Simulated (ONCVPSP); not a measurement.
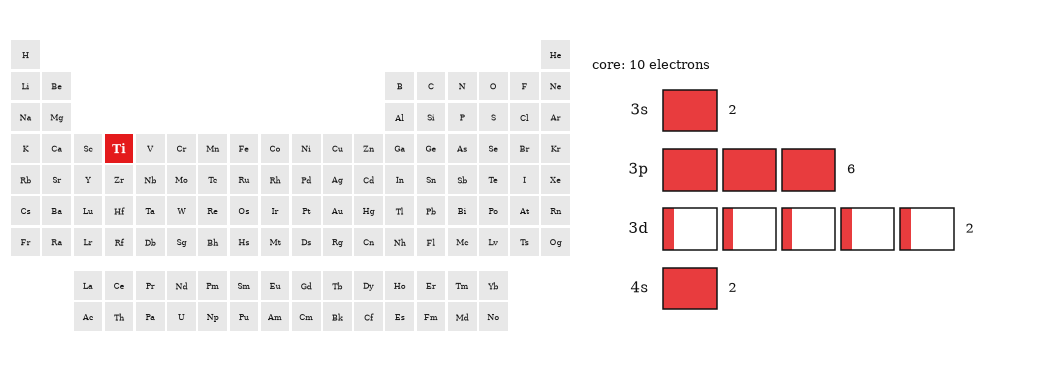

Fig. 1: Left, the place of titanium in the periodic table; right, the valence shells of the reference configuration: a box for each of the 2l + 1 orbitals, shaded by the share of the shell that is filled, with the electron count at the right. The shells are those of the unaltered input.

Pseudopotential generation, with input and output: Ti

- system: titanium (Ti, Z = 22), core [Ne], reference valence 3s2 3p6 3d2 4s2, valence charge 12. (This line and the method describe the unaltered input from which the odd one was made.)
- method: ONCV potential, PBE, scalar-relativistic, made with ONCVPSP 4.0.1

Input:
```
# ATOM AND REFERENCE CONFIGURATION
# atsym  z   nc   nv     iexc    psfile
  Ti 22.00    3    4        4      upf
#
#   n    l    f
    1    0    2.00
    2    0    2.00
    2    1    6.00
    3    0    2.00
    3    1    6.00
    3    2    2.00
    4    0    2.00
#
# PSEUDOPOTENTIAL AND OPTIMIZATION
# lmax
    1
#
#   l,   rc,      ep,       ncon, nbas, qcut
    0    2.00    0.00    3    7    6.30
    1    1.50    0.00    4    8    7.70
    2    1.30    0.00    3    6    8.60
#
# LOCAL POTENTIAL
# lloc, lpopt,  rc(5),   dvloc0
    2    5    1.30    0.00
#
# VANDERBILT-KLEINMAN-BYLANDER PROJECTORs
# l, nproj, debl
    0    3    3.30
    1    1    0.60
    2    0    1.20
#
# MODEL CORE CHARGE
# icmod, fcfact, rcfact
    3    4.75    1.15
#
# LOG DERIVATIVE ANALYSIS
# epsh1, epsh2, depsh
   -4.00    5.00    0.02
#
# OUTPUT GRID
# rlmax, drl
    6.00    0.01
#
# TEST CONFIGURATIONS
# ncnf
    4
# nvcnf
#   n    l    f
    4
    3    0    2.00
    3    1    6.00
    3    2    2.00
    4    0    1.00
#
    4
    3    0    2.00
    3    1    6.00
    3    2    2.00
    4    0    0.00
#
    4
    3    0    2.00
    3    1    6.00
    3    2    1.00
    4    0    0.00
#
    4
    3    0    2.00
    3    1    6.00
    3    2    1.00
    4    0    2.00
#
```

Launched with:
```bash
oncvpsp.x < Ti.dat > Ti.out
```

The program's output (extracts):
```
ONCVPSP  (Optimized Norm-Conservinng Vanderbilt PSeudopotential)
scalar-relativistic version 4.0.1

ONCVPSP  (Optimized Norm-Conservinng Vanderbilt PSeudopotential)
scalar-relativistic version 4.0.1 03/01/2019

While it is not required under the terms of the GNU GPL, it is
suggested that you cite D. R. Hamann, Phys. Rev. B 88, 085117 (2013)
in any publication utilizing these pseudopotentials.

Read ERROR, input data file line  21
Program will stop
```

What the run reported:

| quantity | value |
| --- | --- |
| outcome | refused by the program |
| hardware | 1 CPU thread, shared host |

What went wrong:

This input holds a deliberate fault: lmax lowered by one with the lists unchanged. The generator stopped with the message “Read ERROR, input data file line 21”.

Timing: the ONCVPSP run behind this lasted 0.01 s of wall time on one thread (processor not recorded).
